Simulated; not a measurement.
# Nudged elastic band of SiH5OF

SiH5OF, computed with RKS PBE-D4/6-31G*.

It belongs to a series of runs on one base structure; here: band between the two ends.

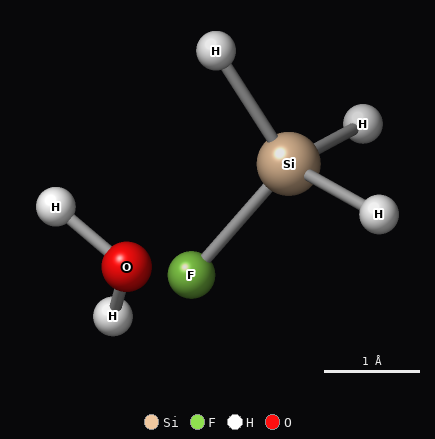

*The starting structure (ball-and-stick view, seen at a tilt).*

**Input**
```yaml
crystal:
  periodic: [false, false, false]
  atoms:
    - { symbol: Si, position_ang: [0.278681, 0.040301, -0.112956] }
    - { symbol: F, position_ang: [0.155745, -0.112517, 1.519276] }
    - { symbol: H, position_ang: [1.754161, 0.011421, -0.398259] }
    - { symbol: H, position_ang: [-0.270995, 1.346024, -0.581534] }
    - { symbol: H, position_ang: [-0.341828, -1.133705, -0.803367] }
    - { symbol: O, position_ang: [-2.46055, 0.053793, 0.843527] }
    - { symbol: H, position_ang: [-2.702355, -0.889617, 0.754687] }
    - { symbol: H, position_ang: [-1.863858, 0.054599, 1.621927] }
basis:
  gaussian: { orbitals: "6-31G*" }
hamiltonian:
  xc: pbe
  dispersion: d4
neb:
  order_check: false
  images: 5
  f_tol: 0.05
  max_iterations: 60
  final_atoms:
    - { symbol: Si, position_ang: [-0.3159492, -0.10084548, -0.46668192] }
    - { symbol: F, position_ang: [-0.47151426, 0.76427354, 2.52803974] }
    - { symbol: H, position_ang: [0.90477367, -0.75436593, 0.10372182] }
    - { symbol: H, position_ang: [-0.14127383, 1.37345983, -0.57714187] }
    - { symbol: H, position_ang: [-0.58129947, -0.69833474, -1.81993133] }
    - { symbol: O, position_ang: [-1.6971722, -0.32416586, 0.51345341] }
    - { symbol: H, position_ang: [-1.99473405, -1.25184996, 0.57976455] }
    - { symbol: H, position_ang: [-1.15382965, 0.36212761, 1.9820766] }
  initial_path:
    images:
      - { positions_ang: [[0.278681, 0.040301, -0.112956], [0.155745, -0.112517, 1.519276], [1.754161, 0.011421, -0.398259], [-0.270995, 1.346024, -0.581534], [-0.341828, -1.133705, -0.803367], [-2.46055, 0.053793, 0.843527], [-2.702355, -0.889617, 0.754687], [-1.863858, 0.054599, 1.621927]] }
      - { positions_ang: [[0.18690447, 0.02802978, -0.07286889], [0.09810358, -0.07446663, 1.66191593], [1.63117563, 0.01105213, -0.42026962], [-0.4088883, 1.29473616, -0.54937874], [-0.45243194, -1.15267433, -0.69798726], [-2.26774336, 0.03393119, 0.76624363], [-2.60764717, -0.80556424, 0.51448046], [-1.63047191, 0.03525494, 1.64116548]] }
      - { positions_ang: [[0.09512793, 0.01575856, -0.03278178], [0.04046216, -0.03641627, 1.80455587], [1.50819027, 0.01068326, -0.44228025], [-0.54678159, 1.24344832, -0.51722347], [-0.56303588, -1.17164366, -0.59260751], [-2.07493672, 0.01406938, 0.68896025], [-2.51293935, -0.72151148, 0.27427392], [-1.39708582, 0.01591089, 1.66040396]] }
      - { positions_ang: [[0.0033514, 0.00348734, 0.00730533], [-0.01717927, 0.0016341, 1.9471958], [1.3852049, 0.01031439, -0.46429087], [-0.68467489, 1.19216048, -0.48506821], [-0.67363981, -1.19061299, -0.48722777], [-1.88213008, -0.00579243, 0.61167688], [-2.41823152, -0.63745873, 0.03406739], [-1.16369973, -0.00343317, 1.67964244]] }
      - { positions_ang: [[-0.10308213, -0.03129026, -0.15069042], [-0.16862427, 0.25584724, 2.14081045], [1.22506116, -0.24457905, -0.27495331], [-0.5035412, 1.2525936, -0.51575943], [-0.6428597, -1.02652024, -0.93146229], [-1.82047745, -0.11191691, 0.57893572], [-2.2770657, -0.84225581, 0.21596644], [-1.1604097, 0.11842042, 1.78045383]] }
      - { positions_ang: [[-0.20951567, -0.06606787, -0.30868617], [-0.32006926, 0.51006039, 2.33442509], [1.06491742, -0.49947249, -0.08561574], [-0.32240752, 1.31302671, -0.54645065], [-0.61207958, -0.86242749, -1.37569681], [-1.75882483, -0.21804138, 0.54619456], [-2.13589988, -1.04705288, 0.3978655], [-1.15711968, 0.24027401, 1.88126522]] }
      - { positions_ang: [[-0.3159492, -0.10084548, -0.46668192], [-0.47151426, 0.76427354, 2.52803974], [0.90477367, -0.75436593, 0.10372182], [-0.14127383, 1.37345983, -0.57714187], [-0.58129947, -0.69833474, -1.81993133], [-1.6971722, -0.32416586, 0.51345341], [-1.99473405, -1.25184996, 0.57976455], [-1.15382965, 0.36212761, 1.9820766]] }
```

Run as:
```bash
dft run input.yaml --threads 1 --pin off --max-ram 2048MiB --backend cpu --events-out ev --progress --plain --runs-dir out
```

**What the program printed**
```
Engine: dft, aarch64-unknown-linux-gnu
Functional definition: PBE
  parameter kappa = 0.804
  parameter beta = 0.06672455060314922
  exchange = pbe_x(kappa = kappa, mu = beta*pi^2/3)
  correlation = pbe_c(beta = beta)
701 factors; their error is unknown
mean field evaluation 1: about -12708.8306 eV, gradient 5.6e1 eV
mean field evaluation 2: about -12688.6059 eV, gradient 1.2e2 eV
mean field evaluation 4: about -12713.9803 eV, gradient 7.6e0 eV
mean field evaluation 8: about -12714.0164 eV, gradient 9.0e-2 eV
mean field -12714.01637670 eV, -467.2314839740 hartree, gradient 7.7e-5 eV, S^2 0.000000; 0 other end points of the search recorded, 0 dependent functions left out
the calculation of the forces begins
reference -12714.01640762 eV, -467.2314851102 hartree; 18, 18 occupied and 41, 41 virtual orbitals, 701 factors
701 factors; their error is unknown
mean field evaluation 16: about -12691.0658 eV, gradient 1.1e2 eV
mean field -12713.55267597 eV, -467.2144432864 hartree, gradient 5.1e-5 eV, S^2 0.000000; 0 other end points of the search recorded, 0 dependent functions left out
[... from here on the field's lines of each further geometry are left out, up to the last ...]
NEB iter   1: max|band force component| = 4.220e0 eV/Å  barrier→ = 2.8197 eV  barrier← = 2.3579 eV  Δτ_max = 0.1975 Å  (163 SCF iters)
NEB iter   2: max|band force component| = 1.884e0 eV/Å  barrier→ = 1.6748 eV  barrier← = 1.2130 eV  Δτ_max = 0.1925 Å  (140 SCF iters)
NEB iter   3: max|band force component| = 1.626e0 eV/Å  barrier→ = 1.2609 eV  barrier← = 0.7991 eV  Δτ_max = 0.1954 Å  (132 SCF iters)
NEB iter   4: max|band force component| = 8.045e-1 eV/Å  barrier→ = 1.1355 eV  barrier← = 0.6737 eV  Δτ_max = 0.1930 Å  (129 SCF iters)
NEB iter   5: max|band force component| = 4.068e-1 eV/Å  barrier→ = 1.0667 eV  barrier← = 0.6049 eV  CI = image 3  Δτ_max = 0.1938 Å  (127 SCF iters)
NEB iter   6: max|band force component| = 2.170e-1 eV/Å  barrier→ = 1.0670 eV  barrier← = 0.6052 eV  CI = image 3  Δτ_max = 0.0984 Å  (125 SCF iters)
NEB iter   7: max|band force component| = 1.265e-1 eV/Å  barrier→ = 1.0421 eV  barrier← = 0.5803 eV  CI = image 3  Δτ_max = 0.1090 Å  (125 SCF iters)
NEB iter   8: max|band force component| = 1.475e-1 eV/Å  barrier→ = 1.0279 eV  barrier← = 0.5661 eV  CI = image 3  Δτ_max = 0.0554 Å  (126 SCF iters)
NEB iter   9: max|band force component| = 1.895e-1 eV/Å  barrier→ = 1.0230 eV  barrier← = 0.5612 eV  CI = image 3  Δτ_max = 0.0277 Å  (126 SCF iters)
NEB iter  10: max|band force component| = 7.182e-2 eV/Å  barrier→ = 1.0213 eV  barrier← = 0.5595 eV  CI = image 3  Δτ_max = 0.0553 Å  (127 SCF iters)
the calculation of the forces begins
reference -12713.50536746 eV, -467.2127047307 hartree; 18, 18 occupied and 41, 41 virtual orbitals, 701 factors
701 factors; their error is unknown
mean field -12712.98901966 eV, -467.1937292990 hartree, gradient 1.1e-5 eV, S^2 0.000000; 1 other end points of the search recorded, 0 dependent functions left out
the calculation of the forces begins
reference -12712.98904944 eV, -467.1937303934 hartree; 18, 18 occupied and 41, 41 virtual orbitals, 701 factors
NEB iter  11: max|band force component| = 3.828e-2 eV/Å  barrier→ = 1.0200 eV  barrier← = 0.5582 eV  CI = image 3  Δτ_max = 0.0000 Å  (249 SCF iters)
```

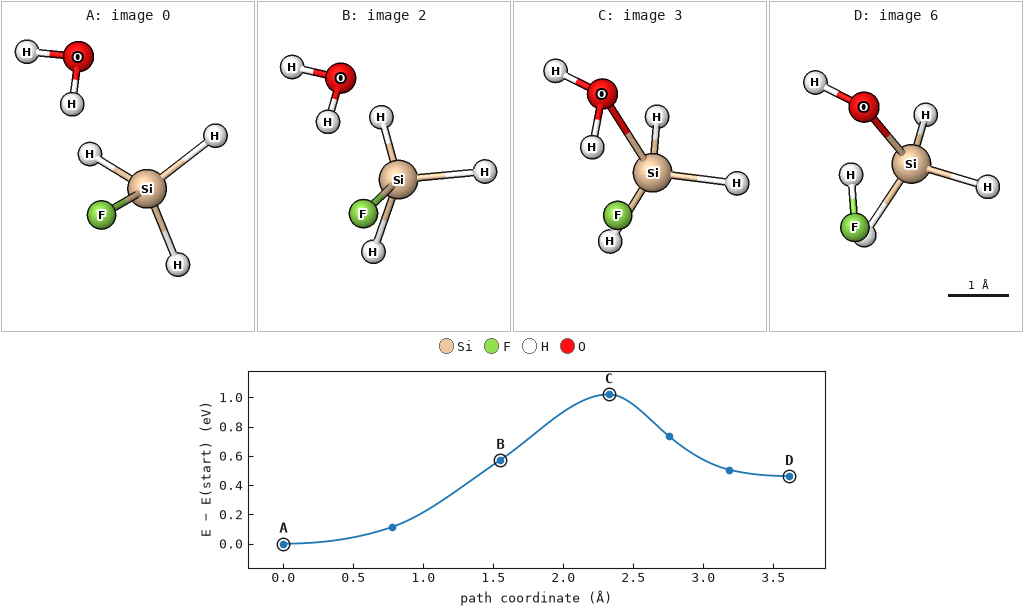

*Images of the last band (counted from 0; ball-and-stick, seen at a tilt) above the energy along the path; the line is a cubic interpolation that uses the forces.*

The highest image is number 3, 1.020 eV above the start and 0.558 eV above the end (the climbing image); the end lies 0.462 eV above the start. The path is 3.61 Å long. The band converged in 11 iterations.

```
Total energy: -12713.09062255 eV, -467.1974631363 hartree
Atom 0 at    -0.238709     0.066456    -0.144460 Å, force    -0.009412     0.003707    -0.001906 eV/Å
Atom 1 at    -0.153357     0.636366     1.734460 Å, force     0.000743     0.001519    -0.009482 eV/Å
Atom 2 at     1.045900    -0.665492     0.114288 Å, force    -0.007431    -0.001511    -0.000452 eV/Å
Atom 3 at    -0.160250     1.482801    -0.606119 Å, force     0.011113     0.007194     0.002757 eV/Å
Atom 4 at    -0.731064    -0.672928    -1.380276 Å, force     0.003479    -0.011242    -0.003648 eV/Å
Atom 5 at    -1.858984    -0.306508     0.739090 Å, force    -0.001720    -0.008354     0.036159 eV/Å
Atom 6 at    -2.104814    -1.254437     0.745625 Å, force     0.004997    -0.004677    -0.028177 eV/Å
Atom 7 at    -1.249720     0.084042     1.640692 Å, force    -0.001768     0.013364     0.004749 eV/Å
Dipole moment:    -0.313456    -0.421156     0.083622 e Å
this run last wrote the band of iteration 11 to [file]
```

**The last band as extended XYZ (Å, eV, eV/Å)**
```
8
Properties=species:S:1:pos:R:3:forces:R:3 image=0 energy=-12714.11063
Si    0.2787    0.0403   -0.1130    0.0059  -0.0058   0.0068
F     0.1557   -0.1125    1.5193    0.0037   0.0031  -0.0068
H     1.7542    0.0114   -0.3983   -0.0038  -0.0002   0.0021
H    -0.2710    1.3460   -0.5815   -0.0022  -0.0004   0.0008
H    -0.3418   -1.1337   -0.8034    0.0014   0.0030  -0.0027
O    -2.4606    0.0538    0.8435    0.0140   0.0003   0.0241
H    -2.7024   -0.8896    0.7547   -0.0005   0.0019   0.0036
H    -1.8639    0.0546    1.6219   -0.0186  -0.0019  -0.0277
8
Properties=species:S:1:pos:R:3:forces:R:3 image=1 energy=-12713.99694
Si    0.1903    0.1196   -0.1148    0.1104   0.0285   0.0052
F     0.0465    0.1597    1.5286    0.0603  -0.1413  -0.0370
H     1.6212   -0.2878   -0.2849    0.1183   0.1107  -0.1193
H    -0.0632    1.4848   -0.6648   -0.0101   0.0008  -0.0005
H    -0.6126   -0.8990   -0.8611    0.0633  -0.0875   0.1154
O    -2.4147   -0.1271    0.8573   -0.1556   0.0317   0.0494
H    -2.3844   -1.0992    0.7478   -0.0853   0.0404   0.0084
H    -1.8342    0.0192    1.6351   -0.1011   0.0167  -0.0215
8
Properties=species:S:1:pos:R:3:forces:R:3 image=2 energy=-12713.53863
Si   -0.0190    0.1318   -0.0856    0.2023   0.0893   0.0279
F    -0.0141    0.4635    1.5827    0.1420  -0.1597  -0.1177
H     1.3310   -0.5219   -0.0670    0.2354   0.1302  -0.1804
H    -0.0851    1.5005   -0.6805    0.0432   0.0144  -0.0567
H    -0.7037   -0.7600   -1.1068   -0.0007  -0.0691   0.2445
O    -2.1112   -0.2274    0.7928   -0.2343   0.0527   0.0622
H    -2.2124   -1.2015    0.7695   -0.0761   0.0357   0.0372
H    -1.6365   -0.0147    1.6381   -0.3118  -0.0935  -0.0170
8
Properties=species:S:1:pos:R:3:forces:R:3 image=3 energy=-12713.09059
Si   -0.2387    0.0665   -0.1445   -0.0094   0.0037  -0.0019
F    -0.1534    0.6364    1.7345    0.0007   0.0015  -0.0095
H     1.0459   -0.6655    0.1143   -0.0074  -0.0015  -0.0005
H    -0.1603    1.4828   -0.6061    0.0111   0.0072   0.0028
H    -0.7311   -0.6729   -1.3803    0.0035  -0.0112  -0.0036
O    -1.8590   -0.3065    0.7391   -0.0017  -0.0084   0.0362
H    -2.1048   -1.2544    0.7456    0.0050  -0.0047  -0.0282
H    -1.2497    0.0840    1.6407   -0.0018   0.0134   0.0047
8
Properties=species:S:1:pos:R:3:forces:R:3 image=4 energy=-12713.37649
Si   -0.3104   -0.0081   -0.2449   -0.1607  -0.1523  -0.2441
F    -0.2218    0.6623    1.9525   -0.0955   0.0897   0.3714
H     0.9658   -0.6825    0.1702   -0.1565   0.0068   0.0568
H    -0.1627    1.4476   -0.5438   -0.0757  -0.0853   0.0625
H    -0.6820   -0.6825   -1.5309    0.0432  -0.0634  -0.2542
O    -1.8089   -0.3212    0.6386    0.0963  -0.0430  -0.1016
H    -2.1201   -1.2466    0.6192    0.0249  -0.0152  -0.1801
H    -1.1107    0.2013    1.7823    0.3240   0.2628   0.2893
8
Properties=species:S:1:pos:R:3:forces:R:3 image=5 energy=-12713.60487
Si   -0.3340   -0.0609   -0.3664   -0.0190  -0.0539  -0.0922
F    -0.2888    0.7216    2.2460   -0.0157   0.0481   0.1660
H     0.9035   -0.7019    0.1811   -0.0448  -0.0089  -0.0125
H    -0.1848    1.4129   -0.5224   -0.0259  -0.0340  -0.0031
H    -0.6109   -0.6863   -1.7026    0.0173  -0.0120  -0.0908
O    -1.7516   -0.3379    0.5677    0.0248   0.0071  -0.0181
H    -2.1002   -1.2484    0.5192    0.0258  -0.0032  -0.0422
H    -1.0842    0.2713    1.9207    0.0376   0.0569   0.0928
8
Properties=species:S:1:pos:R:3:forces:R:3 image=6 energy=-12713.64882
Si   -0.3159   -0.1008   -0.4667    0.0118  -0.0085  -0.0125
F    -0.4715    0.7643    2.5280    0.0021   0.0027   0.0086
H     0.9048   -0.7544    0.1037   -0.0004  -0.0015   0.0008
H    -0.1413    1.3735   -0.5771   -0.0015   0.0013   0.0038
H    -0.5813   -0.6983   -1.8199   -0.0021   0.0040  -0.0010
O    -1.6972   -0.3242    0.5135   -0.0044   0.0147   0.0263
H    -1.9947   -1.2518    0.5798    0.0023  -0.0101  -0.0026
H    -1.1538    0.3621    1.9821   -0.0077  -0.0026  -0.0234
```

**Summary**

| quantity | value |
| --- | --- |
| outcome | converged |
| highest image above the start | 1.020 eV |
| highest image above the end | 0.558 eV |
| hardware | 1 thread of Arm Neoverse V1, 24 GiB of memory available, shared host |
| wall time | 91 s |
| peak memory | 0.1 GiB |

Whether the highest image is a saddle point, and of what order, was not checked.
